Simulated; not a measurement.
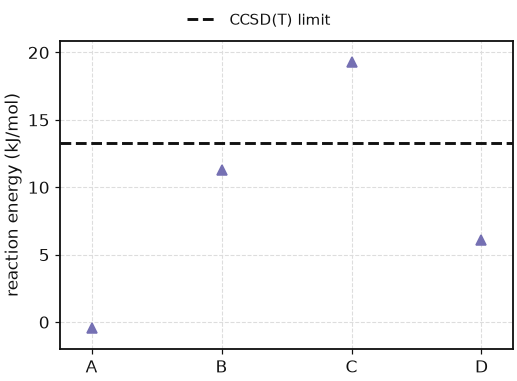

Electronic reaction energy of CH₇BSSi (B[SiH2]CS) + HCl (Cl) → CH₆BClSi (B[SiH2]CCl) + H₂S (S) (SMILES in brackets) at several levels (functionals in def2-TZVPP unless a basis is named), isolated molecules at PBE0-D4 triple-zeta geometries, minima by their frequencies, no zero-point or thermal terms. The line is frozen-core CCSD(T) at the basis limit (MP2 extrapolated from triple and quadruple zeta, plus CCSD(T) less MP2 in a smaller set). The distance of CCSD/def2-SVP to the limit includes basis error.

The letters stand for CCSD/def2-SVP, MP2/def2-limit, PBE and revPBE. Which is which?

A: PBE (−0.4 kJ/mol); B: MP2/def2-limit (11.3 kJ/mol); C: CCSD/def2-SVP (19.3 kJ/mol); D: revPBE (6.1 kJ/mol).

Known limits of this run: one conformer of each flexible molecule.
